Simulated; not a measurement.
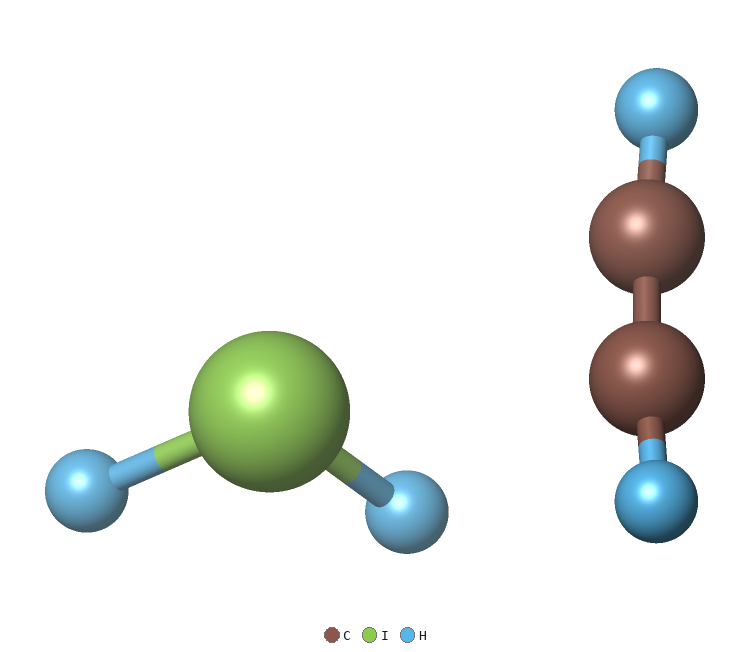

The species has charge +1 and is a spin singlet. Computed geometry: PBE-D4/def2-SVP optimisation. No frequency run is at hand to confirm it as a minimum. Level of theory: RKS PBE-D4/def2-SVP, core potentials on I.

What does the calculation give?

The species is C₂H₄I⁺.
- dispersion correction: −10.2 kJ/mol

Run time: the run behind this (7 atoms in its input) took 28 s of wall time on 2 threads of Arm Neoverse V2. The host was shared with other jobs. The program was a development build.
